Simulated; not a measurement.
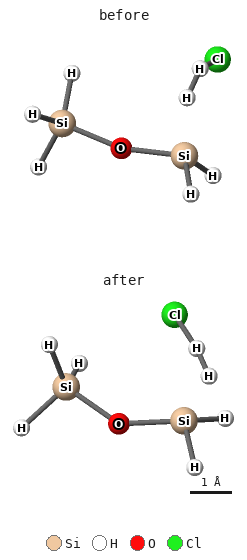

The structure of Si$_{2}$H$_{7}$OCl before (top) and after (bottom) a constrained relaxation, at one scale.

Style: ball-and-stick. Shown at a tilt.

The reaction that was planned forms Si1–Cl8, H2–H7 and breaks Si1–H2, H7–Cl8 (atoms numbered from 1 in input order).

Method: RKS PBE0-D4/def2-SVP. Set-up: held fixed: the distance between atoms 1 (Si) and 8 (Cl), the distance between atoms 2 (H) and 7 (H), the distance between atoms 1 (Si) and 2 (H), the distance between atoms 7 (H) and 8 (Cl), counting from 1; force threshold 0.04 eV/Å; at most 150 steps.

Describe what moved and what it gained.

Answer. Over 14 accepted moves (15 points after the start) the energy falls by 50.0 kJ/mol. Largest force component left free by the constraints: 0.7 eV/Å at the start, 0.02 eV/Å at the end. The line search rejected the trial step at point 12 of the run, counted from 0. The Cl atom moves most after the best rigid fit: 1.14 Å. By element the largest moves are Cl 1.14 Å, H 1.02 Å, O 0.27 Å, Si 0.15 Å. Near-neighbour distances that change, for instance: Cl–Si 4.121 → 3.205 Å, H–Si 2.269 → 1.961 Å, O–Si 1.637 → 1.691 Å, H–Si 1.457 → 1.486 Å. Bond angles that change, for instance: Si–O–Si 164.1° → 142.4°, O–Si–H 109.2° → 123.2°, O–Si–H 110.1° → 104.6°.

Run time: the PBE0-D4/def2-SVP run behind this (11 atoms in its input) took 45 s of wall time on 4 threads of AMD EPYC. Command: `dft run in.yaml --threads 4 --pin off --events-out ev --progress --plain --max-ram 9574MiB`. The host was shared, so the time is rough. The program was a development build.
